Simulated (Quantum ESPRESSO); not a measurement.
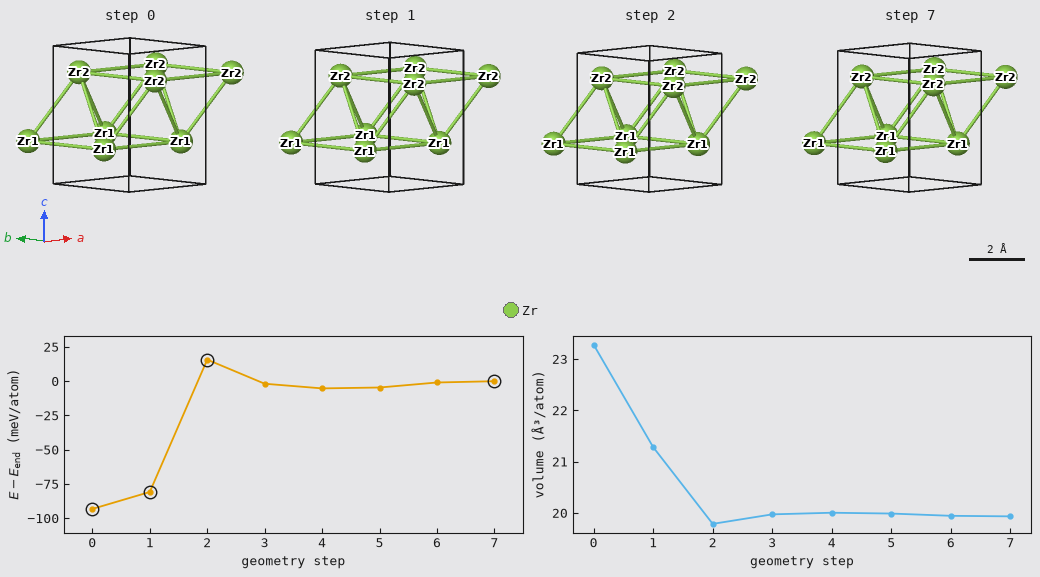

Frames of a relaxation of solid Zr (a generated structure, set up in P6_3/mmc), marked on the history of the run. The picture is a ball-and-stick view of the cell of the calculation, repeated 2 × 2 × 1 with one cell outlined, seen from a free direction.

The run lets cell and atoms move.

The calculation used Kohn-Sham DFT of a periodic cell, PBEsol, GBRV 1.5 PBEsol (Quantum ESPRESSO 7.5).

Input
```
&CONTROL
  calculation = 'vc-relax'
  prefix = 'pwscf'
  outdir = './tmp'
  pseudo_dir = './pseudo'
  tprnfor = .true.
  tstress = .true.
  disk_io = 'low'
  nstep = 40
  forc_conv_thr = 0.0004
  etot_conv_thr = 1d-05
/
&SYSTEM
  ibrav = 0
  nat = 2
  ntyp = 1
  ecutwfc = 45
  ecutrho = 360
  nbnd = 19
  occupations = 'smearing'
  smearing = 'gaussian'
  degauss = 0.00734986
/
&ELECTRONS
  conv_thr = 4d-10
  electron_maxstep = 120
  mixing_beta = 0.5
/
&IONS
  ion_dynamics = 'bfgs'
/
&CELL
  cell_dynamics = 'bfgs'
  press = 140
  press_conv_thr = 0.3
/
ATOMIC_SPECIES
Zr    91.2240 zr_pbesol_v1.uspp.F.UPF
CELL_PARAMETERS angstrom
   3.2320000000    0.0000000000    0.0000000000
  -1.6160000000    2.7989941050    0.0000000000
   0.0000000000    0.0000000000    5.1470000000
ATOMIC_POSITIONS crystal
Zr     0.3333333333    0.6666666667    0.2500000000
Zr     0.6666666667    0.3333333333    0.7500000000
K_POINTS automatic
21 21 12 0 0 0
```

Run as
```bash
OMP_NUM_THREADS=1 pw.x -in pw.in > pw.out
```

**Describe the path.**

The atoms keep their places relative to the cell (all moves are under 0.005 Å). The volume changes by −14.4 %, with a = b 3.232 → 3.040 Å (−5.9 %), c 5.147 → 4.982 Å (−3.2 %). Some distances before and after: Zr1–Zr1 3.232 → 3.040 Å, Zr1–Zr2 3.179 → 3.047 Å. The space group stays P6_3/mmc (No. 194). Over 7 geometry steps the energy rises by 93.2 meV per atom. With the target pressure of 14 GPa, the enthalpy E + pV changes by −199 meV per atom. All forces vanish by symmetry, so only the cell relaxes. Pressure: −3.33 GPa at the start and 13.98 GPa at the end. From step 0 to 1: volume −8.6 %, energy +12.4 meV per atom. From step 1 to 2: volume −7.0 %, energy +96.5 meV per atom. From step 2 to 7: volume +0.7 %, energy −15.7 meV per atom.

Cost: the PBEsol cell relaxation behind this (2 atoms in its input) needed 16 min of wall time on one thread of Intel Xeon Platinum 8375C (Ice Lake). The host was shared with other jobs.
